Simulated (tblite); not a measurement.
# doublet [SiNH5S2]+: levels of theory compared

Wanted: a comparison of 3 runs (IPEA1-xTB, GFN2-xTB, GFN1-xTB) of doublet [SiNH5S2]+. 

The calculation is run with tblite 0.8.0.

## (1) The system as given

[SiNH5S2]+ has 9 atoms, charge +1, and is taken as a doublet. As SMILES of the parent species, `N[SiH](S)S`. Geometry: relaxed at GFN2-xTB. This is one conformer, not always the lowest. That shape belongs to the parent species and isn't relaxed for this state.

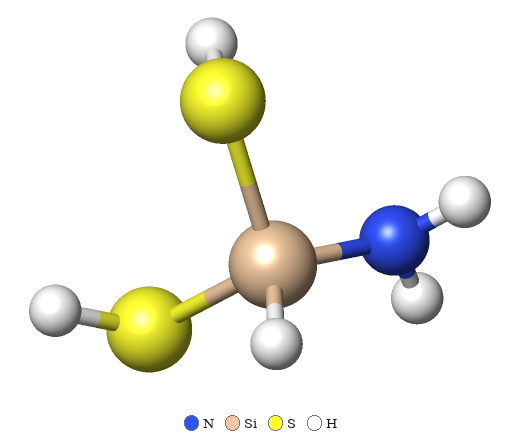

Viewed from a chosen angle; nitrogen blue, silicon light orange, sulfur yellow, hydrogen white.

## (2) Energy and gradient at IPEA1-xTB (run 1)

The input, input.xyz:

```xyz
9

N     -0.319130     0.909150    -1.137670
Si     0.502590     0.003700     0.056250
S     -0.060830    -2.023730    -0.401980
S     -0.201300     0.673070     1.976330
H     -0.358640     0.569930    -2.084570
H     -0.307540     1.915360    -1.108710
H      1.949760     0.073430     0.173670
H      0.276850    -2.538580     0.769660
H     -1.481770     0.417670     1.757010
```

The input, script.py:

```python
# IPEA1-xTB energy and gradient with ASE
import json
import numpy as np
from ase.io import read
from tblite.ase import TBLite
from ase.units import kcal, mol as mol_
from ase.units import Debye

atoms = read("input.xyz")
start = atoms.get_positions()

atoms.calc = TBLite(
    method="IPEA1-xTB",
    charge=1,
    multiplicity=2,
    accuracy=0.1,
    spin_polarization=1.0,
)
print(f"E: {atoms.get_potential_energy() / (kcal / mol_):.6f} kcal/mol")
print(f"Dipole: {np.linalg.norm(atoms.get_dipole_moment()) / Debye:.4f} D")
for a, q in zip(atoms, atoms.get_charges()):
    print(f"{a.symbol}{a.index + 1} {q:+.4f}")
print("Forces (eV/angstrom):")
for a, F in zip(atoms, atoms.get_forces()):
    print(f"{a.symbol:<2} {F[0]:11.6f} {F[1]:11.6f} {F[2]:11.6f}")
json.dump(dict(energy=atoms.get_potential_energy(), forces=atoms.get_forces().tolist(), dipole=atoms.get_dipole_moment().tolist(), charges=atoms.get_charges().tolist(),
               symbols=atoms.get_chemical_symbols(), start=start.tolist(), final=atoms.positions.tolist()), open("results.json", "w"))
```

Run with:

```sh
$ python script.py
```

The log of the run:

```text
------------------------------------------------------------
  cycle        total energy    energy error   density error
------------------------------------------------------------
      1     -15.43177337817  -1.5573073E+01   3.6497734E-01
      2     -15.50267888917  -7.0905511E-02   2.1811212E-01
      3     -15.61159463914  -1.0891575E-01   1.8264401E-01
      4     -15.67904503767  -6.7450399E-02   8.6514018E-02
      5     -15.68141343142  -2.3683938E-03   8.6827481E-02
      6     -15.69703101767  -1.5617586E-02   4.7180592E-02
      7     -15.70068986316  -3.6588455E-03   1.5264774E-02
      8     -15.70126862790  -5.7876474E-04   1.2737993E-02
      9     -15.70144300534  -1.7437744E-04   8.8376959E-03
     10     -15.70167776337  -2.3475803E-04   6.3091665E-04
     11     -15.70167890474  -1.1413628E-06   5.4743632E-04
     12     -15.70168000096  -1.0962240E-06   8.8302706E-05
     13     -15.70168002049  -1.9527921E-08   3.4461297E-05
     14     -15.70168001693   3.5557637E-09   4.5012264E-05
     15     -15.70168002110  -4.1722519E-09   2.5234411E-05
     16     -15.70168002314  -2.0317259E-09   5.7451259E-06
     17     -15.70168002323  -9.5221608E-11   1.7750342E-06
------------------------------------------------------------

 total:                                   0.023 sec
E: -9852.952971 kcal/mol
Dipole: 1.5677 D
N1 -0.3004
Si2 +0.3658
S3 +0.0419
S4 +0.0474
H5 +0.2238
H6 +0.2212
H7 +0.0149
H8 +0.1933
H9 +0.1920
Forces (eV/angstrom):
N     1.335459   -0.982691    1.086996
Si    0.268151   -0.331559    0.273322
S     0.095429    0.767538    0.800451
S    -0.346722   -0.474648   -0.575093
H    -0.487473    0.156269   -0.802733
H    -0.465433    0.700801   -0.349797
H    -0.686827    0.034220   -0.120433
H    -0.020084   -0.028388   -0.438786
H     0.307500    0.158457    0.126072
```

Wall time 1 s (1 thread of Intel Xeon at 2.50GHz (Skylake/Cascade Lake), shared host).

## (3) Energy and gradient at GFN2-xTB (run 2)

The input, xtb_job.py:

```python
import json
import numpy as np
from tblite.interface import Calculator

symbols = ["N", "Si", "S", "S", "H", "H", "H", "H", "H"]
numbers = np.array([7, 14, 16, 16, 1, 1, 1, 1, 1])
positions = np.array([  # bohr
    [-0.603068, 1.718045, -2.149885],
    [0.949757, 0.006992, 0.106297],
    [-0.114952, -3.824295, -0.759632],
    [-0.380402, 1.271918, 3.734722],
    [-0.677731, 1.077012, -3.939266],
    [-0.581166, 3.619506, -2.095158],
    [3.684512, 0.138763, 0.328189],
    [0.523171, -4.797221, 1.454447],
    [-2.800139, 0.789282, 3.320268],
])

tb = Calculator("GFN2-xTB", numbers, positions, charge=1, uhf=1)
tb.set("accuracy", 0.1)
result = tb.singlepoint()

print(f"Total energy: {result.get('energy') * 627.5095:.8f} kcal/mol")
eps = np.atleast_2d(result.get("orbital-energies")) * 27.211386
occ = np.atleast_2d(result.get("orbital-occupations"))
filled = occ.sum(axis=0) if eps.shape[0] == 1 else occ[0]
homo = np.nonzero(filled > 0.5)[0].max()
print(f"HOMO {eps[0, homo]:.4f} eV")
if homo + 1 < eps.shape[1]:
    print(f"LUMO {eps[0, homo + 1]:.4f} eV, gap {eps[0, homo + 1] - eps[0, homo]:.4f} eV")
mu = result.get("dipole") * 2.541746
print(f"Dipole moment: {np.linalg.norm(mu):.4f} D, components " + " ".join(f"{c:.4f}" for c in mu))
q = result.get("charges")
g = result.get("gradient")
print("atom     charge      dE/dx        dE/dy        dE/dz   (Eh/bohr)")
for i, s in enumerate(symbols):
    print(f"{s:<2}{i + 1:<3} {q[i]:9.4f} {g[i, 0]:12.7f} {g[i, 1]:12.7f} {g[i, 2]:12.7f}")
print(f"gradient norm {np.linalg.norm(g):.6f} Eh/bohr")
out = {k: np.asarray(result.get(k)).tolist() for k in ("energy", "gradient", "charges", "dipole", "orbital-energies", "orbital-occupations")}
out.update(symbols=symbols, positions=(positions * 0.529177210903).tolist())
json.dump(out, open("results.json", "w"))
```

Run with:

```sh
$ python xtb_job.py
```

The log of the run:

```text
------------------------------------------------------------
  cycle        total energy    energy error   density error
------------------------------------------------------------
      1     -13.04526023817  -1.3147649E+01   2.8909690E-01
      2     -13.17313638956  -1.2787615E-01   2.3204191E-01
      3     -13.21385547816  -4.0719089E-02   2.1470426E-01
      4     -13.19324215559   2.0613323E-02   1.4229545E-01
      5     -13.25231846653  -5.9076311E-02   8.3040898E-02
      6     -13.26116506967  -8.8466031E-03   6.0231059E-02
      7     -13.25359941341   7.5656563E-03   7.5890409E-02
      8     -13.23400271631   1.9596697E-02   1.2586371E-01
      9     -13.26422828187  -3.0225566E-02   3.5854091E-02
     10     -13.26392357784   3.0470403E-04   3.7756515E-02
     11     -13.26521352629  -1.2899484E-03   2.8168792E-02
     12     -13.26631347258  -1.0999463E-03   1.8772058E-02
     13     -13.26700317454  -6.8970195E-04   8.6980693E-03
     14     -13.26707001159  -6.6837048E-05   6.4812492E-03
     15     -13.26707659308  -6.5814988E-06   6.0041059E-03
     16     -13.26708788898  -1.1295896E-05   5.5700292E-03
     17     -13.26711786209  -2.9973104E-05   3.9781262E-03
     18     -13.26714739549  -2.9533402E-05   1.4497028E-03
     19     -13.26715091934  -3.5238488E-06   6.7239192E-04
     20     -13.26715176820  -8.4886584E-07   2.2711174E-04
     21     -13.26715187763  -1.0942608E-07   2.7674799E-05
     22     -13.26715187080   6.8324884E-09   6.0986069E-05
     23     -13.26715186567   5.1293156E-09   7.8167516E-05
     24     -13.26715187875  -1.3083767E-08   7.4690389E-06
     25     -13.26715187869   6.4286354E-11   9.4425607E-06
     26     -13.26715187887  -1.7935342E-10   2.3367359E-06
     27     -13.26715187888  -1.1986856E-11   3.0455423E-07
------------------------------------------------------------

 total:                                   0.026 sec
Total energy: -8325.26384194 kcal/mol
HOMO -16.1302 eV
LUMO -10.7691 eV, gap 5.3611 eV
Dipole moment: 1.2776 D, components 0.3562 -0.7898 0.9389
atom     charge      dE/dx        dE/dy        dE/dz   (Eh/bohr)
N 1     -0.3303   -0.0055111    0.0070560   -0.0104665
Si2      0.5262   -0.0086538   -0.0152820    0.0190032
S 3     -0.0394    0.0045060    0.0085323    0.0029301
S 4     -0.0535    0.0018786   -0.0024569   -0.0115591
H 5      0.2275    0.0023772   -0.0005011    0.0040933
H 6      0.2256    0.0019056   -0.0038019    0.0017299
H 7      0.0407   -0.0002490    0.0028711   -0.0019340
H 8      0.1978   -0.0017527    0.0040681   -0.0034165
H 9      0.2054    0.0054993   -0.0004857   -0.0003802
gradient norm 0.034955 Eh/bohr
```

Wall time 0.33 s (1 thread of Intel Xeon at 2.50GHz (Skylake/Cascade Lake), shared host).

## (4) Energy and forces at GFN1-xTB (run 3)

The input, geom.xyz:

```xyz
9
start geometry
N     -0.319130     0.909150    -1.137670
Si     0.502590     0.003700     0.056250
S     -0.060830    -2.023730    -0.401980
S     -0.201300     0.673070     1.976330
H     -0.358640     0.569930    -2.084570
H     -0.307540     1.915360    -1.108710
H      1.949760     0.073430     0.173670
H      0.276850    -2.538580     0.769660
H     -1.481770     0.417670     1.757010
```

The input, job.py:

```python
"""GFN1-xTB energy and gradient"""
import json
import numpy as np
from tblite.interface import Calculator
from tblite.interface import symbols_to_numbers

symbols = list(map(str, np.loadtxt("geom.xyz", skiprows=2, usecols=0, dtype=str, ndmin=1)))
numbers = np.array(symbols_to_numbers(symbols))
positions = np.loadtxt("geom.xyz", skiprows=2, usecols=(1, 2, 3), ndmin=2) / 0.52917721

xtb = Calculator("GFN1-xTB", numbers, positions, charge=1, uhf=1)
xtb.set("accuracy", 0.1)
xtb.add("spin-polarization", 1.0)
res = xtb.singlepoint()

print(f"E(total): {res.get('energy') * 27.211386:.8f} eV")
eps = np.atleast_2d(res.get("orbital-energies")) * 27.211386
occ = np.atleast_2d(res.get("orbital-occupations"))
filled = occ.sum(axis=0) if eps.shape[0] == 1 else occ[0]
homo = np.nonzero(filled > 0.5)[0].max()
print("  MO   occupation   energy/eV")
for i in range(max(0, homo - 4), min(eps.shape[1], homo + 5)):
    print(f"{i + 1:4d} {filled[i]:10.4f} {eps[0, i]:12.4f}")
mu = res.get("dipole") * 2.541746
print(f"Dipole moment: {np.linalg.norm(mu):.4f} D, components " + " ".join(f"{c:.4f}" for c in mu))
q = res.get("charges")
g = res.get("gradient")
print("atom     charge      dE/dx        dE/dy        dE/dz   (Eh/bohr)")
for i, s in enumerate(symbols):
    print(f"{s:<2}{i + 1:<3} {q[i]:9.4f} {g[i, 0]:12.7f} {g[i, 1]:12.7f} {g[i, 2]:12.7f}")
print(f"gradient norm {np.linalg.norm(g):.6f} Eh/bohr")
out = {k: np.asarray(res.get(k)).tolist() for k in ("energy", "gradient", "charges", "dipole", "orbital-energies", "orbital-occupations")}
out.update(symbols=symbols, positions=(positions * 0.529177210903).tolist())
json.dump(out, open("results.json", "w"))
```

Run with:

```sh
$ python job.py
```

The log of the run:

```text
------------------------------------------------------------
  cycle        total energy    energy error   density error
------------------------------------------------------------
      1     -14.66597418919  -1.4768137E+01   3.6199925E-01
      2     -14.73571496781  -6.9740779E-02   1.7679835E-01
      3     -14.65688194171   7.8833026E-02   1.9730499E-01
      4     -14.64748169592   9.4002458E-03   1.7994614E-01
      5     -14.72353876864  -7.6057073E-02   1.0991664E-01
      6     -14.75475809196  -3.1219323E-02   7.5243129E-02
      7     -14.76633847089  -1.1580379E-02   5.2605701E-02
      8     -14.77356333191  -7.2248610E-03   1.8464031E-02
      9     -14.77185366229   1.7096696E-03   2.8257853E-02
     10     -14.77402426825  -2.1706060E-03   1.1459622E-02
     11     -14.77442925261  -4.0498436E-04   3.0051113E-03
     12     -14.77444878138  -1.9528770E-05   1.8175635E-03
     13     -14.77445909589  -1.0314515E-05   1.9863291E-04
     14     -14.77445920824  -1.1234781E-07   5.9912888E-05
     15     -14.77445921648  -8.2341458E-09   2.2306061E-05
     16     -14.77445921762  -1.1413750E-09   1.2281436E-05
     17     -14.77445921791  -2.8828140E-10   8.0428751E-06
     18     -14.77445921811  -2.0328805E-10   1.1395376E-06
------------------------------------------------------------

 total:                                   0.023 sec
E(total): -402.03351273 eV
  MO   occupation   energy/eV
   9     1.0000     -17.9801
  10     1.0000     -17.7899
  11     1.0000     -17.5471
  12     1.0000     -17.1436
  13     1.0000     -17.1270
  14     0.0000     -10.0397
  15     0.0000      -9.9135
  16     0.0000      -9.5886
  17     0.0000      -9.2280
Dipole moment: 0.1630 D, components -0.1578 0.0068 0.0404
atom     charge      dE/dx        dE/dy        dE/dz   (Eh/bohr)
N 1     -0.3853   -0.0156690    0.0005901    0.0032003
Si2      0.4736   -0.0013290    0.0171962   -0.0178801
S 3     -0.0382   -0.0000423   -0.0125054   -0.0070843
S 4     -0.0312    0.0004901    0.0058104    0.0071796
H 5      0.2669    0.0079628   -0.0032018    0.0060166
H 6      0.2628    0.0065467   -0.0046541    0.0046245
H 7      0.0154    0.0020886   -0.0042053    0.0034212
H 8      0.2178   -0.0009736    0.0029943    0.0027436
H 9      0.2182    0.0009258   -0.0020244   -0.0022214
gradient norm 0.037713 Eh/bohr
```

It took 0.22 s on 1 thread of Intel Xeon at 2.50GHz (Skylake/Cascade Lake), shared host.

## (5) The series

```
run      level  spin polarization  energy (Eh)  largest force (eV/Å)  wall time
  1  IPEA1-xTB                  1   -15.701680                 1.983        1 s
  2   GFN2-xTB                  –   -13.267152                 1.331     0.33 s
  3   GFN1-xTB                  1   -14.774459                 1.277     0.22 s
```

## (6) What came out

```
                       quantity         value
            run 3: total energy  -14.77446 Eh
    run 3: HOMO energy (α spin)     -17.13 eV
    run 3: LUMO energy (α spin)     -10.04 eV
run 3: largest force on an atom    1.277 eV/Å
```

All runs together took 1.6 s, the longest 1 s.
